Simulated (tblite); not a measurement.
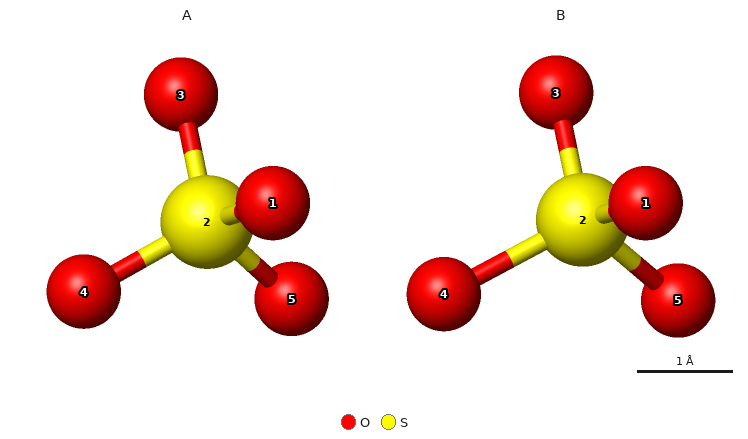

Two geometries of SO₄ (charge −2), drawn at one scale. One is the start of a relaxation, the other its converged end. The picture is a ball-and-stick view, seen at a tilt.

Computed with tblite, GFN2-xTB geometry optimisation, gas phase. 

Q: Which one is relaxed?

A: Structure A is the relaxed one. After 11 geometry steps the energy has fallen by 76.4 kJ/mol. The largest move after the best rigid fit is that of O4, 0.17 Å. Largest moves by element: O 0.17 Å, S 0.03 Å. Among the contacts that change: S2–O4 1.682 → 1.508 Å, S2–O5 1.661 → 1.508 Å, O1–S2 1.479 → 1.508 Å, S2–O3 1.517 → 1.508 Å. Among the angles between lasting bonds that change: O4–S2–O5 112.9° → 109.5°, O1–S2–O4 107.3° → 109.5°. Cost: 0.03 s on 1 thread of Arm Neoverse V1 (shared host).
